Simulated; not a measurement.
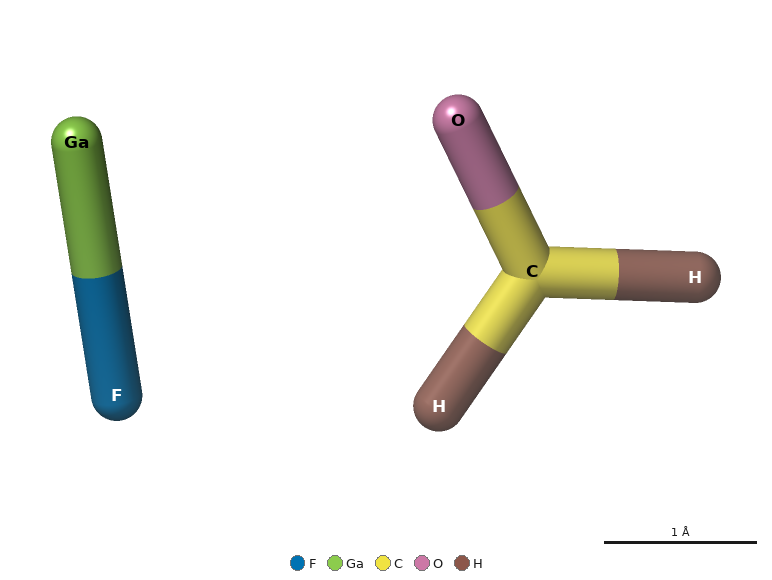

The picture shows the input geometry.

Input file:

```yaml
crystal:
  periodic: [false, false, false]
  atoms:
    - {symbol: F, position_ang: [0.185902, -1.883891, 0.584214]}
    - {symbol: Ga, position_ang: [-1.563345, -1.720217, 0.104123]}
    - {symbol: C, position_ang: [0.375193, 0.886449, -0.179046]}
    - {symbol: O, position_ang: [-0.789814, 0.674977, -0.404966]}
    - {symbol: H, position_ang: [1.028903, 0.092126, 0.214536]}
    - {symbol: H, position_ang: [0.805160, 1.886455, -0.364960]}
basis:
  gaussian: {orbitals: def2-SVP}
magnetization: {spin_polarized: true, initial_magnetization: 0}
hamiltonian: {xc: {name: PBE}, dispersion: d3bjatm}
md: {timestep: 0.5 fs, n_steps: 20, ensemble: nvt_langevin, temperature: 1000, initial_velocities: maxwell_boltzmann, friction: 0.01, seed: 24}
```

Command:

```sh
dft run in.yaml --threads 2 --pin off --events-out ev --progress --plain --max-ram 4352MiB
```

Output (its end):

```
mean field -58186.97832852 eV, -2138.3320130225 hartree, gradient 1.0e-5 eV, S^2 0.000000; 0 other end points of the search recorded, 0 dependent functions left out
the calculation of the forces begins
reference -58186.97836154 eV, -2138.3320142363 hartree; 28, 28 occupied and 56, 56 virtual orbitals, 920 factors
md step    19: t =     9.50 fs  T =   721.0 K  F+E_penalty+E_count = -58187.07938408 eV  E_kin = 0.559191 eV  (32 SCF iters)
these checks for a lower state are left out or cut short: starts, cluster_reference, orbital_swaps, neighbouring_geometries, increment
920 factors; their error is unknown
mean field -58186.98735875 eV, -2138.3323448773 hartree, gradient 6.1e-6 eV, S^2 0.000000; 0 other end points of the search recorded, 0 dependent functions left out
the calculation of the forces begins
reference -58186.98739173 eV, -2138.3323460896 hartree; 28, 28 occupied and 56, 56 virtual orbitals, 920 factors
920 factors; their error is unknown
mean field -58186.98735875 eV, -2138.3323448773 hartree, gradient 6.2e-6 eV, S^2 0.000000; 1 other end points of the search recorded, 0 dependent functions left out
the calculation of the forces begins
reference -58186.98739173 eV, -2138.3323460896 hartree; 28, 28 occupied and 56, 56 virtual orbitals, 920 factors
md step    20: t =    10.00 fs  T =   805.6 K  F+E_penalty+E_count = -58187.08844433 eV  E_kin = 0.624764 eV  (31 SCF iters)
Total energy: -58187.08847732 eV, -2138.3360609163 hartree
Atom 0 at     0.171611    -1.722701     0.548781 Å, force     0.807231    -0.348744     0.296785 eV/Å
Atom 1 at    -1.570146    -1.756030     0.116877 Å, force    -0.649461     0.088813    -0.226461 eV/Å
Atom 2 at     0.379741     0.861028    -0.206937 Å, force    -1.319670    -2.228712     0.022862 eV/Å
Atom 3 at    -0.804332     0.628289    -0.412243 Å, force    -0.160409    -0.136781    -0.073701 eV/Å
Atom 4 at     1.096495     0.033157     0.011417 Å, force     0.100520     0.006021     0.004965 eV/Å
Atom 5 at     0.659911     1.868924    -0.199436 Å, force     1.221789     2.619405    -0.024449 eV/Å
Dipole moment:     0.206482     0.370610    -0.070999 e Å
```

The calculation finished and met its thresholds.

The calculation behind this (6 atoms in its input) took 33 s on 2 threads of Arm Neoverse V2. The host was shared with other jobs. The program was a development build.
